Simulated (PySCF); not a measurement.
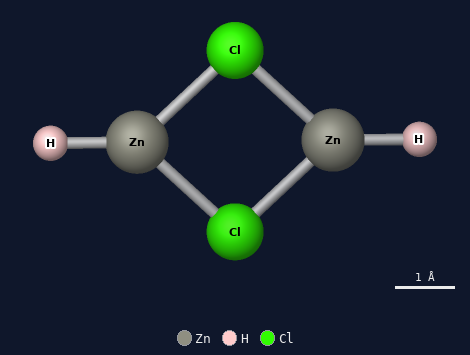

Figure 1. The input geometry (ball-and-stick view, seen on its broad side). Sticks mark near contacts. Bond lengths as drawn: Cl–Zn 2.28 Å and H–Zn 1.47 Å.

## Single-point calculation of Zn$_{2}$H$_{2}$Cl$_{2}$

The run: single-point calculation of Zn$_{2}$H$_{2}$Cl$_{2}$. Method and program: M06-2X/ANO-RCC-VDZ, RKS, sfX2C (PySCF 2.14.0).

The geometry comes from this level: GFN2-xTB.

## Input (input.py)
```python
# (HZn-mu-Cl)2
from pyscf import gto, dft

mol = gto.M(
    atom='''
Zn   0.658250  -0.435740  -1.473260
H    1.228260  -0.813870  -2.779110
Cl   0.269780   1.497000  -0.319910
Zn  -0.653490   0.432720   1.475850
H   -1.236780   0.819820   2.772830
Cl  -0.266010  -1.499940   0.323590
''',
    charge=0,
    max_memory=1860,
    verbose=3,
    basis='ano-rcc-vdz',
)

mf = dft.RKS(mol)
mf.xc = 'm06-2x'
mf = mf.sfx2c1e()
mf.conv_tol = 1e-10
mf.grids.level = 4
mf.kernel()
if not mf.converged:
    mf = mf.newton().run(mf.mo_coeff, mf.mo_occ)

energy = mf.e_tot
print('E(%s) = %.9f' % ('M06-2X', energy))
```

Run as:
```bash
OMP_NUM_THREADS=1 python input.py
```

## What the program printed
```
converged SCF energy = -4516.44019374453
E(M06-2X) = -4516.440193745
```

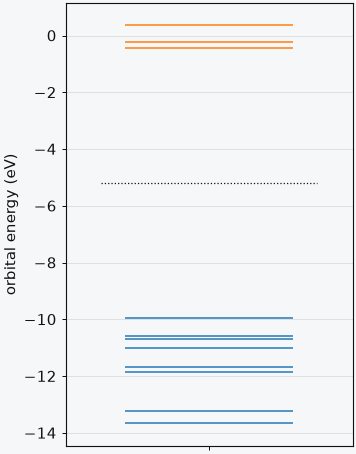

Figure 2. Orbital energies near the frontier; the dotted line parts filled from empty levels, and levels within 0.02 eV of each other stand side by side. Highest filled −9.95 eV, lowest empty −0.43 eV, 9.52 eV apart.

## Summary

- outcome: converged
- total energy: −4516.440194 hartree
- basis functions: 84
- HOMO: −9.95 eV
- LUMO: −0.43 eV
- dipole moment: 0.03 D
- hardware: 1 thread of Arm Neoverse V1, 24 GiB of memory available, shared host
- wall time: 44 s
- peak memory: 0.47 GiB
